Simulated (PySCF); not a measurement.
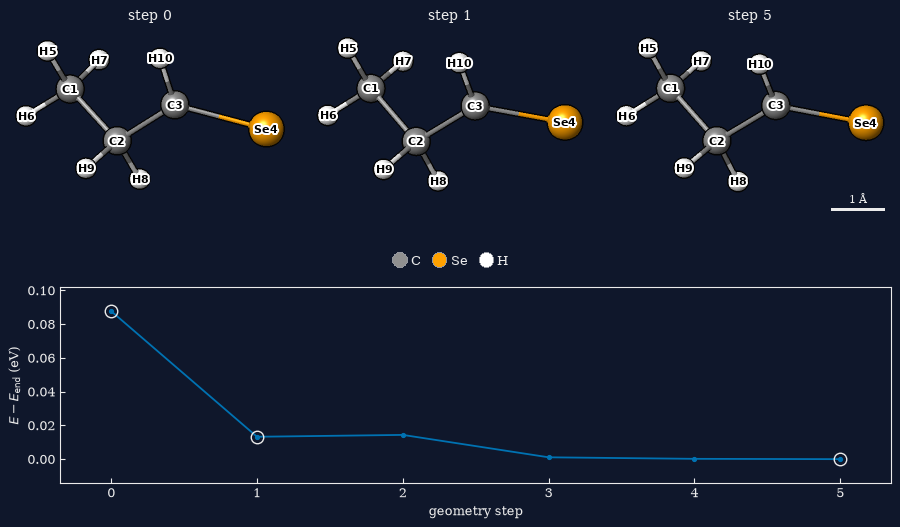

Frames of a relaxation of C₃H₆Se, marked on the history of the run. Style: ball-and-stick. Shown from a free direction.

The start comes from GFN2-xTB. Its atoms were then displaced at random by about 0.01 Å.

Computed with PBE0-D3(BJ)/def2-SVP geometry optimisation, gas phase in PySCF. 

Q: What happens along the run?

A: The largest moves after the best rigid fit, 0.18 Å, are those of Se4 and H10. Largest moves by element: Se 0.18 Å, H 0.18 Å, C 0.05 Å. Near-neighbour distances that change, for instance: C3–Se4 1.798 → 1.752 Å, C1–C2 1.498 → 1.529 Å, C1–H5 1.077 → 1.101 Å, C2–C3 1.466 → 1.488 Å. Among the angles between lasting bonds that change: H8–C2–H9 109.7° → 107.2°. After 5 geometry steps the energy has fallen by 0.088 eV. From step 0 to 1: Se4 moves most (0.23 Å), energy −0.074 eV. From step 1 to 5: Se4 moves most (0.06 Å), energy −0.013 eV.

```tsv
step	E − E(0), eV
0	0.0000
1	-0.0744
2	-0.0733
3	-0.0866
4	-0.0875
5	-0.0877
```

Timing: the PBE0-D3(BJ)/def2-SVP geometry optimisation behind this (10 atoms in its input) needed 62 s on one thread of Intel Xeon at 2.5 GHz, with a peak memory of 0.43 GiB. The host was shared with other jobs.
